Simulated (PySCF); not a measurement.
## C₅H₃F₂O (charge +1): spin–spin coupling calculation

C₅H₃F₂O, charge +1, computed with PBE0/def2-SVPD indirect spin-spin coupling, non-relativistic, gas phase (PySCF 2.14.0).

The geometry comes from this level: GFN2-xTB. Figures and captions count atoms from 1; the log counts them from 0 in places.

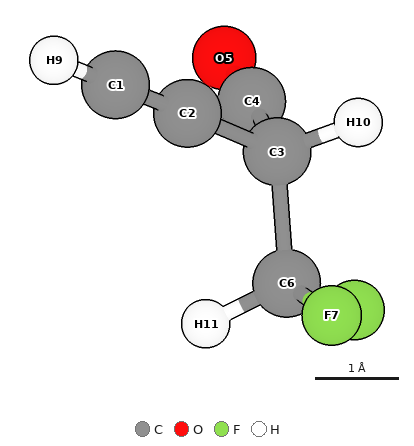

Figure 1. The input geometry (ball-and-stick view, seen at a tilt; atoms are numbered from 1 in the order of the input). Bond lengths as drawn: C–C 1.20 to 1.60 Å, C–F 1.32 to 1.33 Å, C–H 1.06 to 1.11 Å and C–O 1.12 Å.

Summary

| quantity | value |
| --- | --- |
| outcome | converged |
| total energy | −466.002534 hartree |
| HOMO | −13.88 eV |
| LUMO | −8.47 eV |
| hardware | 1 CPU thread, shared host |
| wall time | 20 s |
| peak memory | 0.81 GiB |

Notes

Settings chosen away from the usual ones: PBE0/def2-SVPD.

The input
```
{"job": {"kind": "j", "xc": "PBE0", "basis": "def2-SVPD"}, "charge": 1, "multiplicity": 1}
C      0.617287     2.212326    -0.619037
C      0.534117     1.059321    -0.307201
C      0.405743    -0.342389     0.123026
C      0.707758    -1.052282    -1.036773
O      0.956885    -1.529723    -2.013946
C     -1.022250    -0.659639     0.760216
F     -1.043000    -0.116663     1.967844
F     -1.133466    -1.981817     0.880050
H      0.694935     3.238017    -0.858407
H      1.138269    -0.565070     0.923509
H     -1.850854    -0.259411     0.154754
```

The first line tells a small driver script what to run in PySCF; the rest is the geometry in Å.

Launched with:
```bash
OMP_NUM_THREADS=1 python <driver script> task.json out
```

What the program printed
```
coarse grid: 10552 points
cycle   1  E = -465.7102902997  dE =  1.850e+00  |g| = 1.003e+00  |ddm| = 7.624e+00
cycle   2  E = -464.9555365746  dE =  7.548e-01  |g| = 2.239e+00  |ddm| = 4.094e+00
cycle   3  E = -465.9108507681  dE = -9.553e-01  |g| = 3.075e-01  |ddm| = 2.707e+00
cycle   4  E = -465.9280142233  dE = -1.716e-02  |g| = 1.039e-01  |ddm| = 4.760e-01
cycle   5  E = -465.9299224570  dE = -1.908e-03  |g| = 2.318e-02  |ddm| = 1.274e-01
cycle   6  E = -465.9300165489  dE = -9.409e-05  |g| = 6.707e-03  |ddm| = 4.222e-02
cycle   7  E = -465.9300251082  dE = -8.559e-06  |g| = 3.455e-03  |ddm| = 1.513e-02
cycle   8  E = -465.9300276964  dE = -2.588e-06  |g| = 7.374e-04  |ddm| = 4.866e-03
final grid: 106576 points
cycle   9  E = -466.0025033269  dE = -1.131e-05  |g| = 1.250e-02  |ddm| = 1.369e-01
cycle  10  E = -466.0023818411  dE =  1.215e-04  |g| = 2.831e-02  |ddm| = 3.682e-02
cycle  11  E = -466.0025329271  dE = -1.511e-04  |g| = 2.123e-03  |ddm| = 2.377e-02
cycle  12  E = -466.0025339188  dE = -9.917e-07  |g| = 5.557e-04  |ddm| = 3.658e-03
cycle  13  E = -466.0025339829  dE = -6.414e-08  |g| = 2.215e-04  |ddm| = 9.851e-04
cycle  14  E = -466.0025339938  dE = -1.090e-08  |g| = 6.341e-05  |ddm| = 4.381e-04
cycle  15  E = -466.0025339946  dE = -7.174e-10  |g| = 1.550e-05  |ddm| = 9.219e-05
```

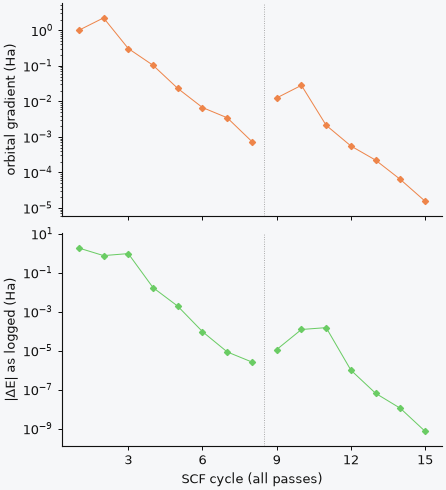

Figure 2. Convergence of the self-consistent field: orbital gradient and size of the energy change against the SCF cycle. The dotted line marks the change from a coarse to the final integration grid. The first 8 cycles use a coarse grid, the final grid takes over at cycle 9, and the field converges after 15 cycles in all.

```
converged SCF energy = -466.0025339946

Indirect spin-spin couplings (Hz)
  i      j    bonds     total        FC       PSO       DSO        SD
  0 C    1 C    1    419.450   412.181     7.160     0.109         -
  0 C    2 C    2     18.535    18.728    -0.084    -0.108         -
  0 C    3 C    3     10.315    10.406    -0.056    -0.036         -
  0 C    4 O    4     -1.007    -1.187     0.146     0.034         -
  0 C    5 C    3      9.336     9.403    -0.044    -0.023         -
  0 C    6 F    4      0.678     0.479    -0.003    -0.118     0.320
  0 C    7 F    4      4.540     5.551    -0.323    -0.304    -0.383
  0 C    8 H    1    353.489   355.321    -2.271     0.439         -
  0 C    9 H    3      9.623     9.499     0.502    -0.378         -
  0 C   10 H    4     -0.445    -0.353    -0.036    -0.055         -
  1 C    2 C    1    155.561   156.145    -0.885     0.302         -
  1 C    3 C    2    -25.265   -25.259    -0.128     0.122         -
  1 C    4 O    3     -4.496    -4.528     0.006     0.026         -
  1 C    5 C    2    -11.207   -11.208    -0.099     0.100         -
  1 C    6 F    3     -2.811    -2.751    -0.121     0.094    -0.032
  1 C    7 F    3     18.313    19.073    -0.643    -0.247     0.130
  1 C    8 H    2     50.442    46.738     4.858    -1.154         -
  1 C    9 H    2    -24.349   -24.423     0.023     0.051         -
  1 C   10 H    3      2.209     2.054    -0.077     0.232         -
  2 C    3 C    1    167.597   170.034    -2.783     0.346         -
  2 C    4 O    2      7.326     6.352     0.889     0.085         -
  2 C    5 C    1     79.050    79.134    -0.453     0.370         -
  2 C    6 F    2     83.098    84.674    -2.028     0.162     0.289
  2 C    7 F    2     67.221    70.254    -3.966     0.136     0.798
  2 C    8 H    3      5.347     5.404     0.351    -0.408         -
  2 C    9 H    1    186.530   185.127     0.169     1.234         -
  2 C   10 H    2      8.195     8.211    -0.093     0.077         -
  3 C    4 O    1    -41.954   -46.028     4.088    -0.014         -
  3 C    5 C    2     -2.696    -2.771    -0.033     0.109         -
  3 C    6 F    3     21.912    23.258    -0.471    -0.221    -0.654
  3 C    7 F    3     -0.074    -2.046     0.951     0.242     0.779
  3 C    8 H    4     -4.194    -4.076     0.107    -0.226         -
  3 C    9 H    2    -15.365   -15.306    -0.167     0.108         -
  3 C   10 H    3      0.192     0.091    -0.024     0.125         -
  4 O    5 C    3     -2.422    -2.367    -0.081     0.026         -
  4 O    6 F    4     -0.759    -1.682     0.786     0.193    -0.056
  4 O    7 F    4     -1.462    -0.617    -0.142     0.075    -0.778
  4 O    8 H    5      0.417     0.297    -0.011     0.131         -
  4 O    9 H    3     -6.500    -6.446    -0.325     0.270         -
  4 O   10 H    4     -0.258    -0.369     0.007     0.104         -
  5 C    6 F    1   -421.504  -398.490   -28.616     1.110     4.492
  5 C    7 F    1   -404.878  -392.029   -20.607     1.116     6.642
  5 C    8 H    4     -3.698    -3.627     0.100    -0.171         -
  5 C    9 H    2    -13.542   -13.628    -0.182     0.269         -
  5 C   10 H    1    263.909   263.115    -0.689     1.483         -
  6 F    7 F    2    502.461   358.251    81.390    -0.643    63.464
  6 F    8 H    5     -0.505    -0.292     0.447    -0.638    -0.021
  6 F    9 H    3     11.837    13.031    -0.972     0.645    -0.867
  6 F   10 H    2     67.977    71.926    -0.198    -0.985    -2.766
  7 F    8 H    5     -1.351    -0.747     0.320    -1.055     0.131
  7 F    9 H    3      1.299     1.577     0.034    -0.046    -0.265
  7 F   10 H    2     70.807    74.547     0.100    -0.988    -2.851
  8 H    9 H    4     -4.253    -3.875     1.017    -1.395         -
  9 H   10 H    3      0.472     1.213     1.772    -2.513         -
```

Hardware used: one thread of Intel Xeon 6975P-C. The machine was shared with other jobs.
